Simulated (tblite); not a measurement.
# Run report: C₄H₆OSi, geometry relaxation

System: C₄H₆OSi.
Method: GFN2-xTB geometry optimisation, gas phase (tblite 0.8.0).

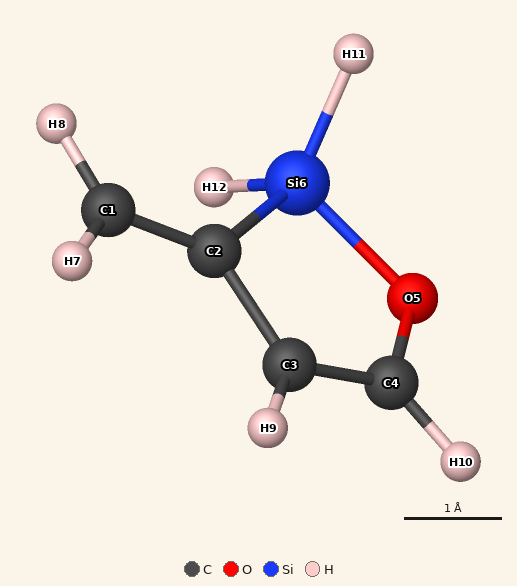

The structure as given in the input (ball-and-stick view, seen at a tilt; atoms are numbered from 1 in the order of the input). Bond lengths as drawn: C–C 1.35 to 1.45 Å, C–H 1.08 to 1.09 Å, C–O 1.38 Å, C–Si 1.87 Å, H–Si 1.48 to 1.49 Å and O–Si 1.69 Å.

### Input
```
{"job": {"kind": "relax", "xc": "GFN2-xTB", "basis": "xTB"}, "charge": 0, "multiplicity": 1}
C      1.932700    -0.271200    -0.216700
C      0.599900    -0.113800    -0.082600
C     -0.389200    -1.170000    -0.089200
C     -1.658100    -0.723500     0.067700
O     -1.901300     0.626300     0.257100
Si    -0.414400     1.429200     0.192900
H      2.368500    -1.245000    -0.370400
H      2.609000     0.583800    -0.182900
H     -0.138700    -2.212300    -0.231100
H     -2.558500    -1.333000     0.100100
H     -0.341900     2.351200    -0.967800
H     -0.106800     2.077700     1.496800
```

The first line tells a small driver script what to run in tblite; the rest is the geometry in Å.

Launch command:
```bash
OMP_NUM_THREADS=1 python <driver script> task.json out
```

### Log
```
step      E/eV     max force
  0    -473.62725    1.458
  1    -473.68210    0.911
  2    -473.70932    0.364
  3    -473.71876    0.295
  4    -473.72502    0.201
  5    -473.72833    0.176
  6    -473.73239    0.199
  7    -473.73652    0.175
  8    -473.73927    0.149
  9    -473.74075    0.113
 10    -473.74166    0.108
 11    -473.74265    0.127
 12    -473.74381    0.133
 13    -473.74476    0.099
 14    -473.74528    0.058
 15    -473.74556    0.052
 16    -473.74580    0.052
 17    -473.74607    0.062
 18    -473.74633    0.058
 19    -473.74657    0.048
 20    -473.74683    0.043
 21    -473.74707    0.038
 22    -473.74723    0.030
 23    -473.74730    0.023
 24    -473.74733    0.019
 25    -473.74735    0.018
 26    -473.74737    0.015
 27    -473.74738    0.009
```

### Trajectory as extended XYZ (Å, eV, eV/Å), 18 of the 28 frames kept, from step=0 to step=27
```
12
Properties=species:S:1:pos:R:3:forces:R:3 step=0 energy=-473.62725
C     1.9327   -0.2712   -0.2167   -0.7020   0.3430   0.0680
C     0.5999   -0.1138   -0.0826    0.9560  -0.2850  -0.0100
C    -0.3892   -1.1700   -0.0892   -1.0200   0.1720  -0.0230
C    -1.6581   -0.7235    0.0677    0.3810  -0.0250   0.1250
O    -1.9013    0.6263    0.2571    1.2860  -0.6300  -0.2760
Si   -0.4144    1.4292    0.1929   -0.3460   0.9420   0.2050
H     2.3685   -1.2450   -0.3704    0.0680   0.0080   0.0140
H     2.6090    0.5838   -0.1829   -0.3040  -0.4100  -0.0330
H    -0.1387   -2.2123   -0.2311   -0.1090   0.1750   0.0320
H    -2.5585   -1.3330    0.1001    0.2760   0.1770  -0.0350
H    -0.3419    2.3512   -0.9678   -0.2080  -0.2580   0.3540
H    -0.1068    2.0777    1.4968   -0.2770  -0.2080  -0.4200
12
Properties=species:S:1:pos:R:3:forces:R:3 step=2 energy=-473.70932
C     1.9260   -0.2679   -0.2168   -0.2830  -0.2280  -0.0120
C     0.6073   -0.1171   -0.0800   -0.1870   0.1520   0.0930
C    -0.4062   -1.1686   -0.0919    0.3010  -0.0190  -0.0860
C    -1.6536   -0.7239    0.0725    0.1280  -0.1070   0.0450
O    -1.8610    0.6102    0.2488    0.3230   0.1320  -0.0540
Si   -0.4214    1.4531    0.1981    0.2270  -0.0910  -0.0400
H     2.3695   -1.2418   -0.3695    0.0290   0.0330   0.0100
H     2.5993    0.5714   -0.1839   -0.0380  -0.0200  -0.0100
H    -0.1437   -2.2051   -0.2298   -0.1090   0.0430   0.0080
H    -2.5492   -1.3267    0.0990    0.0100   0.0710  -0.0050
H    -0.3495    2.3439   -0.9571   -0.2010   0.0090   0.0610
H    -0.1164    2.0719    1.4846   -0.1990   0.0230  -0.0110
12
Properties=species:S:1:pos:R:3:forces:R:3 step=3 energy=-473.71876
C     1.9206   -0.2718   -0.2172   -0.1270  -0.0380   0.0040
C     0.6040   -0.1146   -0.0776   -0.0750   0.0560   0.0460
C    -0.4030   -1.1689   -0.0940    0.1370   0.0540  -0.0280
C    -1.6510   -0.7259    0.0742    0.2330  -0.0500   0.0070
O    -1.8479    0.6098    0.2463    0.0620   0.1140  -0.0170
Si   -0.4184    1.4555    0.1983    0.2610  -0.1260  -0.0550
H     2.3702   -1.2404   -0.3691    0.0130  -0.0480  -0.0020
H     2.5968    0.5688   -0.1843   -0.0850  -0.0700  -0.0090
H    -0.1466   -2.2030   -0.2294   -0.0350  -0.0770  -0.0160
H    -2.5472   -1.3242    0.0987   -0.0360   0.0490   0.0030
H    -0.3545    2.3427   -0.9541   -0.1820   0.0680  -0.0110
H    -0.1217    2.0713    1.4822   -0.1650   0.0700   0.0770
12
Properties=species:S:1:pos:R:3:forces:R:3 step=5 energy=-473.72833
C     1.9125   -0.2763   -0.2174    0.1750  -0.0190  -0.0100
C     0.6007   -0.1118   -0.0740    0.1030  -0.1220  -0.0320
C    -0.3944   -1.1690   -0.0973   -0.1380  -0.0020   0.0440
C    -1.6417   -0.7275    0.0767    0.1130   0.0620  -0.0230
O    -1.8317    0.6119    0.2428   -0.0790   0.0000   0.0060
Si   -0.4044    1.4550    0.1966    0.0730   0.0320   0.0010
H     2.3705   -1.2415   -0.3688   -0.0500  -0.0590  -0.0030
H     2.5893    0.5620   -0.1851   -0.0330  -0.0120  -0.0030
H    -0.1505   -2.2045   -0.2300    0.0560  -0.1160  -0.0310
H    -2.5450   -1.3183    0.0986    0.0270   0.0640   0.0080
H    -0.3686    2.3451   -0.9518   -0.1320   0.0920  -0.0500
H    -0.1354    2.0742    1.4835   -0.1140   0.0810   0.0930
12
Properties=species:S:1:pos:R:3:forces:R:3 step=6 energy=-473.73239
C     1.9125   -0.2795   -0.2177    0.1970  -0.0270  -0.0110
C     0.6025   -0.1136   -0.0732    0.0910  -0.1440  -0.0450
C    -0.3917   -1.1702   -0.0979   -0.1090  -0.0700   0.0450
C    -1.6364   -0.7262    0.0775   -0.0440   0.0830  -0.0220
O    -1.8272    0.6132    0.2414   -0.0090  -0.0070   0.0070
Si   -0.3954    1.4550    0.1956   -0.0640   0.0890   0.0300
H     2.3693   -1.2435   -0.3687   -0.0230  -0.1010  -0.0120
H     2.5851    0.5588   -0.1855    0.0450   0.0450  -0.0030
H    -0.1509   -2.2081   -0.2310    0.0540  -0.0530  -0.0220
H    -2.5431   -1.3136    0.0987    0.0570   0.0630   0.0080
H    -0.3788    2.3490   -0.9523   -0.1010   0.0650  -0.0220
H    -0.1448    2.0780    1.4871   -0.0930   0.0570   0.0470
12
Properties=species:S:1:pos:R:3:forces:R:3 step=8 energy=-473.73927
C     1.9200   -0.2871   -0.2187    0.0640  -0.0410  -0.0050
C     0.6097   -0.1228   -0.0740   -0.0240   0.0040  -0.0140
C    -0.3898   -1.1766   -0.0969   -0.0190  -0.0110   0.0260
C    -1.6301   -0.7200    0.0775   -0.0500   0.0040  -0.0270
O    -1.8189    0.6166    0.2396    0.0600   0.0230   0.0100
Si   -0.3829    1.4583    0.1953   -0.1200   0.0330   0.0210
H     2.3672   -1.2540   -0.3695    0.0580  -0.1060  -0.0180
H     2.5821    0.5568   -0.1865    0.1420   0.0450  -0.0100
H    -0.1493   -2.2166   -0.2339    0.0050   0.0360   0.0020
H    -2.5374   -1.3023    0.0995   -0.0200   0.0060   0.0080
H    -0.4027    2.3592   -0.9538   -0.0430  -0.0030   0.0570
H    -0.1669    2.0878    1.4954   -0.0540   0.0080  -0.0500
12
Properties=species:S:1:pos:R:3:forces:R:3 step=10 energy=-473.74166
C     1.9256   -0.2913   -0.2192   -0.0150  -0.0080   0.0000
C     0.6128   -0.1255   -0.0751    0.0260   0.0620   0.0040
C    -0.3903   -1.1785   -0.0951    0.0420   0.0510  -0.0020
C    -1.6298   -0.7176    0.0760   -0.0050  -0.0240  -0.0090
O    -1.8147    0.6185    0.2396   -0.0340  -0.0130   0.0090
Si   -0.3838    1.4606    0.1960    0.0030  -0.0330  -0.0080
H     2.3695   -1.2628   -0.3706    0.0360   0.0020  -0.0010
H     2.5883    0.5571   -0.1876    0.0710  -0.0790  -0.0180
H    -0.1484   -2.2180   -0.2348   -0.0150   0.0420   0.0110
H    -2.5371   -1.2981    0.1003   -0.0480  -0.0080   0.0030
H    -0.4134    2.3629   -0.9514   -0.0260  -0.0020   0.0490
H    -0.1776    2.0920    1.4959   -0.0360   0.0100  -0.0380
12
Properties=species:S:1:pos:R:3:forces:R:3 step=11 energy=-473.74265
C     1.9279   -0.2932   -0.2195   -0.0170   0.0070  -0.0020
C     0.6145   -0.1248   -0.0755    0.0470   0.0440   0.0080
C    -0.3897   -1.1776   -0.0943    0.0350   0.0580  -0.0130
C    -1.6300   -0.7174    0.0750    0.0120  -0.0190   0.0050
O    -1.8137    0.6189    0.2400   -0.0720  -0.0330   0.0050
Si   -0.3848    1.4609    0.1962    0.0420  -0.0430  -0.0130
H     2.3717   -1.2666   -0.3712    0.0070   0.0500   0.0080
H     2.5934    0.5551   -0.1885    0.0330  -0.1210  -0.0190
H    -0.1484   -2.2170   -0.2348   -0.0100   0.0360   0.0110
H    -2.5385   -1.2968    0.1007   -0.0290  -0.0060  -0.0020
H    -0.4183    2.3641   -0.9487   -0.0210   0.0100   0.0260
H    -0.1828    2.0938    1.4946   -0.0260   0.0160  -0.0150
12
Properties=species:S:1:pos:R:3:forces:R:3 step=13 energy=-473.74476
C     1.9332   -0.2980   -0.2203   -0.0060   0.0160  -0.0040
C     0.6203   -0.1215   -0.0759    0.0210  -0.0190   0.0090
C    -0.3868   -1.1731   -0.0933   -0.0120   0.0200  -0.0260
C    -1.6298   -0.7176    0.0733    0.0190   0.0080   0.0300
O    -1.8143    0.6180    0.2408   -0.0580  -0.0250  -0.0040
Si   -0.3853    1.4596    0.1962    0.0260  -0.0130  -0.0040
H     2.3767   -1.2727   -0.3719   -0.0450   0.0620   0.0150
H     2.6077    0.5436   -0.1919    0.0050  -0.0980  -0.0120
H    -0.1489   -2.2128   -0.2342    0.0160   0.0150   0.0070
H    -2.5422   -1.2936    0.1013    0.0420  -0.0110  -0.0150
H    -0.4320    2.3681   -0.9412   -0.0060   0.0260  -0.0220
H    -0.1974    2.0994    1.4912   -0.0020   0.0190   0.0260
12
Properties=species:S:1:pos:R:3:forces:R:3 step=14 energy=-473.74528
C     1.9343   -0.2991   -0.2207   -0.0090   0.0080  -0.0030
C     0.6220   -0.1208   -0.0757   -0.0110  -0.0190   0.0070
C    -0.3859   -1.1715   -0.0937   -0.0180  -0.0020  -0.0200
C    -1.6293   -0.7176    0.0736    0.0100   0.0140   0.0260
O    -1.8156    0.6173    0.2409   -0.0180   0.0000  -0.0040
Si   -0.3849    1.4588    0.1961   -0.0080   0.0120   0.0040
H     2.3772   -1.2730   -0.3718   -0.0430   0.0190   0.0090
H     2.6118    0.5382   -0.1931    0.0210  -0.0450  -0.0070
H    -0.1487   -2.2111   -0.2339    0.0230   0.0050   0.0030
H    -2.5423   -1.2930    0.1011    0.0520  -0.0200  -0.0160
H    -0.4358    2.3697   -0.9396   -0.0010   0.0180  -0.0220
H    -0.2015    2.1013    1.4907    0.0020   0.0110   0.0230
12
Properties=species:S:1:pos:R:3:forces:R:3 step=16 energy=-473.74580
C     1.9340   -0.2995   -0.2210   -0.0140  -0.0050   0.0010
C     0.6223   -0.1207   -0.0752   -0.0280   0.0210   0.0000
C    -0.3858   -1.1704   -0.0951    0.0030  -0.0090   0.0010
C    -1.6287   -0.7169    0.0751   -0.0010   0.0050   0.0030
O    -1.8175    0.6171    0.2409    0.0230   0.0220   0.0010
Si   -0.3852    1.4589    0.1962   -0.0290   0.0310   0.0060
H     2.3751   -1.2724   -0.3713   -0.0290  -0.0430  -0.0020
H     2.6161    0.5323   -0.1944    0.0290   0.0140  -0.0010
H    -0.1473   -2.2097   -0.2334    0.0190  -0.0060  -0.0020
H    -2.5397   -1.2941    0.1001    0.0250  -0.0310  -0.0090
H    -0.4382    2.3716   -0.9395    0.0010   0.0010  -0.0050
H    -0.2038    2.1031    1.4915    0.0010   0.0000   0.0050
12
Properties=species:S:1:pos:R:3:forces:R:3 step=17 energy=-473.74607
C     1.9335   -0.2997   -0.2212   -0.0100  -0.0080   0.0030
C     0.6219   -0.1202   -0.0749   -0.0150   0.0420  -0.0040
C    -0.3859   -1.1700   -0.0958    0.0190   0.0000   0.0140
C    -1.6282   -0.7164    0.0761   -0.0020  -0.0050  -0.0120
O    -1.8183    0.6175    0.2409    0.0260   0.0160   0.0040
Si   -0.3862    1.4599    0.1964   -0.0200   0.0290   0.0040
H     2.3729   -1.2732   -0.3710   -0.0280  -0.0550  -0.0050
H     2.6192    0.5292   -0.1951    0.0140   0.0230   0.0020
H    -0.1459   -2.2091   -0.2332    0.0120  -0.0050  -0.0030
H    -2.5374   -1.2957    0.0993    0.0030  -0.0300  -0.0030
H    -0.4395    2.3728   -0.9398    0.0010  -0.0060   0.0030
H    -0.2051    2.1041    1.4922    0.0000  -0.0040  -0.0030
12
Properties=species:S:1:pos:R:3:forces:R:3 step=19 energy=-473.74657
C     1.9328   -0.3008   -0.2215    0.0080  -0.0060   0.0030
C     0.6214   -0.1168   -0.0747    0.0260   0.0360  -0.0100
C    -0.3848   -1.1685   -0.0963    0.0300   0.0230   0.0240
C    -1.6272   -0.7156    0.0771    0.0060  -0.0180  -0.0280
O    -1.8185    0.6186    0.2413    0.0020  -0.0180   0.0060
Si   -0.3888    1.4633    0.1971    0.0110   0.0030  -0.0020
H     2.3669   -1.2780   -0.3707   -0.0400  -0.0270  -0.0020
H     2.6265    0.5230   -0.1966   -0.0290   0.0050   0.0040
H    -0.1424   -2.2077   -0.2330    0.0020   0.0160  -0.0020
H    -2.5329   -1.2999    0.0975   -0.0190  -0.0090   0.0070
H    -0.4430    2.3752   -0.9397    0.0010  -0.0030   0.0030
H    -0.2087    2.1065    1.4935    0.0010  -0.0020  -0.0030
12
Properties=species:S:1:pos:R:3:forces:R:3 step=21 energy=-473.74707
C     1.9329   -0.3025   -0.2216    0.0140   0.0000   0.0000
C     0.6224   -0.1112   -0.0751    0.0260  -0.0130   0.0000
C    -0.3817   -1.1656   -0.0950    0.0070   0.0190   0.0070
C    -1.6256   -0.7160    0.0760    0.0100  -0.0090  -0.0140
O    -1.8182    0.6183    0.2419   -0.0160  -0.0330  -0.0010
Si   -0.3908    1.4670    0.1977    0.0140  -0.0250  -0.0030
H     2.3577   -1.2848   -0.3705   -0.0360   0.0120   0.0040
H     2.6317    0.5173   -0.1978   -0.0300  -0.0120   0.0010
H    -0.1387   -2.2049   -0.2329    0.0100   0.0340   0.0010
H    -2.5295   -1.3046    0.0963   -0.0030   0.0200   0.0070
H    -0.4467    2.3775   -0.9395    0.0010   0.0050  -0.0040
H    -0.2123    2.1087    1.4945    0.0030   0.0030   0.0020
12
Properties=species:S:1:pos:R:3:forces:R:3 step=22 energy=-473.74723
C     1.9330   -0.3030   -0.2216    0.0060   0.0010  -0.0010
C     0.6231   -0.1093   -0.0753    0.0080  -0.0220   0.0060
C    -0.3803   -1.1642   -0.0944   -0.0040   0.0060  -0.0040
C    -1.6249   -0.7166    0.0752    0.0060  -0.0010  -0.0020
O    -1.8183    0.6175    0.2421   -0.0110  -0.0180  -0.0030
Si   -0.3912    1.4676    0.1978    0.0040  -0.0230  -0.0020
H     2.3537   -1.2869   -0.3704   -0.0210   0.0110   0.0030
H     2.6324    0.5157   -0.1981   -0.0120  -0.0060  -0.0010
H    -0.1372   -2.2032   -0.2329    0.0170   0.0250   0.0010
H    -2.5286   -1.3058    0.0962    0.0050   0.0220   0.0050
H    -0.4475    2.3782   -0.9395    0.0000   0.0030  -0.0010
H    -0.2131    2.1093    1.4949    0.0020   0.0010  -0.0010
12
Properties=species:S:1:pos:R:3:forces:R:3 step=24 energy=-473.74733
C     1.9331   -0.3032   -0.2217   -0.0040   0.0000   0.0000
C     0.6236   -0.1091   -0.0750   -0.0080  -0.0030   0.0080
C    -0.3796   -1.1634   -0.0943   -0.0030  -0.0050  -0.0060
C    -1.6244   -0.7169    0.0748   -0.0010   0.0040   0.0040
O    -1.8188    0.6166    0.2421    0.0010   0.0060  -0.0030
Si   -0.3913    1.4670    0.1977   -0.0050  -0.0030   0.0000
H     2.3508   -1.2875   -0.3702   -0.0020  -0.0040  -0.0010
H     2.6322    0.5150   -0.1982    0.0050   0.0040  -0.0010
H    -0.1356   -2.2015   -0.2329    0.0190   0.0000  -0.0020
H    -2.5280   -1.3056    0.0963   -0.0010   0.0100   0.0020
H    -0.4475    2.3784   -0.9396    0.0000  -0.0040   0.0060
H    -0.2130    2.1095    1.4949    0.0000  -0.0030  -0.0070
12
Properties=species:S:1:pos:R:3:forces:R:3 step=25 energy=-473.74735
C     1.9330   -0.3032   -0.2217   -0.0050  -0.0010   0.0010
C     0.6235   -0.1093   -0.0747   -0.0060   0.0060   0.0050
C    -0.3796   -1.1633   -0.0944    0.0000  -0.0050  -0.0030
C    -1.6243   -0.7168    0.0748   -0.0020   0.0020   0.0030
O    -1.8190    0.6165    0.2420    0.0030   0.0100  -0.0020
Si   -0.3915    1.4667    0.1977   -0.0030   0.0030   0.0000
H     2.3501   -1.2877   -0.3702    0.0020  -0.0060  -0.0010
H     2.6322    0.5148   -0.1982    0.0040   0.0030  -0.0010
H    -0.1347   -2.2010   -0.2329    0.0160  -0.0070  -0.0030
H    -2.5279   -1.3052    0.0964   -0.0070   0.0040   0.0020
H    -0.4475    2.3784   -0.9394    0.0000  -0.0050   0.0060
H    -0.2130    2.1094    1.4947   -0.0010  -0.0040  -0.0070
12
Properties=species:S:1:pos:R:3:forces:R:3 step=27 energy=-473.74738
C     1.9327   -0.3033   -0.2216   -0.0020  -0.0010   0.0020
C     0.6233   -0.1091   -0.0741    0.0010   0.0070  -0.0020
C    -0.3795   -1.1633   -0.0947    0.0020  -0.0010   0.0030
C    -1.6242   -0.7167    0.0749   -0.0020  -0.0020   0.0000
O    -1.8191    0.6166    0.2418    0.0010   0.0020  -0.0010
Si   -0.3918    1.4666    0.1977    0.0020   0.0060   0.0010
H     2.3489   -1.2885   -0.3702    0.0030   0.0010  -0.0010
H     2.6327    0.5144   -0.1984   -0.0010  -0.0040   0.0000
H    -0.1324   -2.2006   -0.2331    0.0060  -0.0060  -0.0020
H    -2.5280   -1.3045    0.0966   -0.0090  -0.0010   0.0010
H    -0.4479    2.3783   -0.9389    0.0000  -0.0010  -0.0010
H    -0.2134    2.1094    1.4942    0.0000   0.0000   0.0020
```

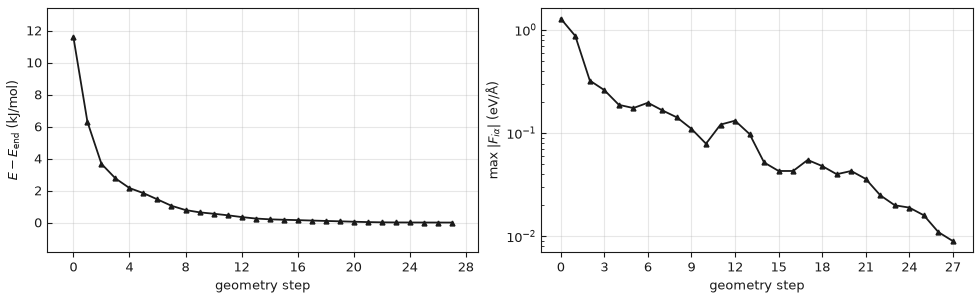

Progress of the relaxation, step by step (steps are counted from 0).

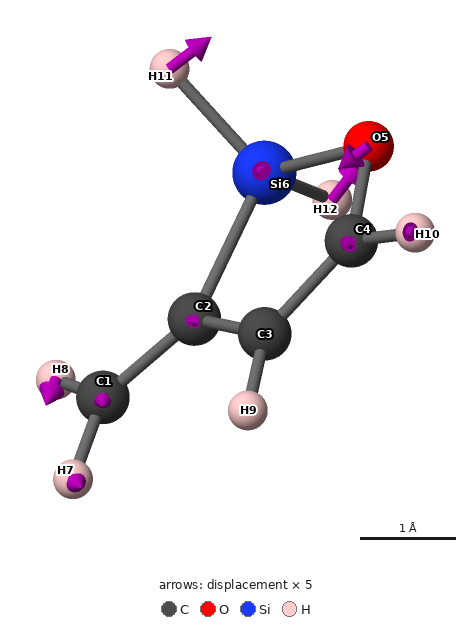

The starting structure with the displacements as pink arrows, magnified 5 times (ball-and-stick view, seen at a tilt). The two geometries are laid on each other by the best rigid fit. The largest moves after the best rigid fit, 0.11 Å, are those of H11 and H12. By element the largest moves are H 0.11 Å, O 0.08 Å, Si 0.04 Å, C 0.04 Å. Among the contacts that change: Si6–H12 1.488 → 1.458 Å, O5–Si6 1.691 → 1.662 Å, C2–Si6 1.867 → 1.894 Å, C4–O5 1.385 → 1.358 Å. Among the angles that change: C4–O5–Si6 107.7° → 112.1°, O5–Si6–H11 111.6° → 107.9°, C2–Si6–H11 111.8° → 115.4°. After 27 geometry steps the energy has fallen by 11.6 kJ/mol. Largest force component: 1.3 eV/Å at the start, 0.009 eV/Å at the end. (Atoms are counted from 1 in the order of the input.)

### Key numbers

```json
{"quantity": "outcome", "value": "converged"}
{"quantity": "total energy", "value": "−473.7474 eV"}
{"quantity": "hardware", "value": "1 CPU thread, shared host"}
{"quantity": "peak memory", "value": "0.18 GiB"}
```

Run time: the GFN2-xTB geometry optimisation behind this (12 atoms in its input) took 0.09 s of wall time on one thread of AMD EPYC 9R45. The machine was shared with other jobs, which can slow a run.
